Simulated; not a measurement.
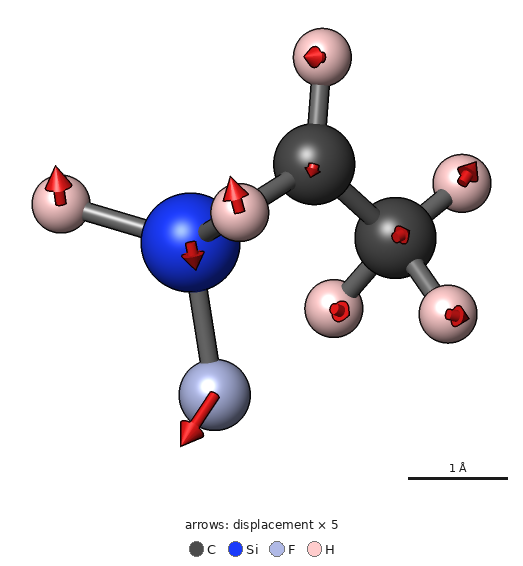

This is a relaxation of C₂H₆FSi (charge +1). The starting structure is drawn; red arrows show the displacements, magnified 5 times. The two geometries are superimposed by the best rigid fit.

The picture is a ball-and-stick view, seen from a free direction.

The run was meant to prepare an end point of a later path (torsion) calculation, from a guessed geometry; whether the relaxed structure still is that end point isn't judged here.

Level of theory: RKS PBE-D4/def2-SVP. (no spin polarisation; force threshold 0.015 eV/Å; at most 40 steps)

Question: Atoms of which element are displaced furthest, and by how much?

Answer: Fluorine: up to 0.14 Å, against 0.09 Å for hydrogen.

Question: What did the optimiser do to the structure, and how much energy did it gain?

Answer: The largest move after the best rigid fit is that of the F atom, 0.14 Å. By element the largest moves are F 0.14 Å, H 0.09 Å, Si 0.06 Å, C 0.04 Å. Among the contacts that change: H–Si 1.450 → 1.500 Å, C–H 1.086 → 1.114 Å, C–H 1.107 → 1.131 Å, F–Si 1.597 → 1.620 Å. Bond angles that change, for instance: H–Si–H 123.7° → 115.7°, C–Si–F 100.0° → 105.3°, F–Si–H 109.5° → 113.2°. Over 5 geometry steps the energy falls by 14.8 kJ/mol. The largest force component goes from 1.2 to 0.013 eV/Å.

Timing: the PBE-D4/def2-SVP relaxation behind this (10 atoms in its input) needed 19 s (wall time) on one thread (processor not recorded). Launch command: `dft run input.yaml --threads 1 --pin off --max-ram 2048MiB --backend cpu --events-out ev --progress --plain --runs-dir out`. The program was a development build.
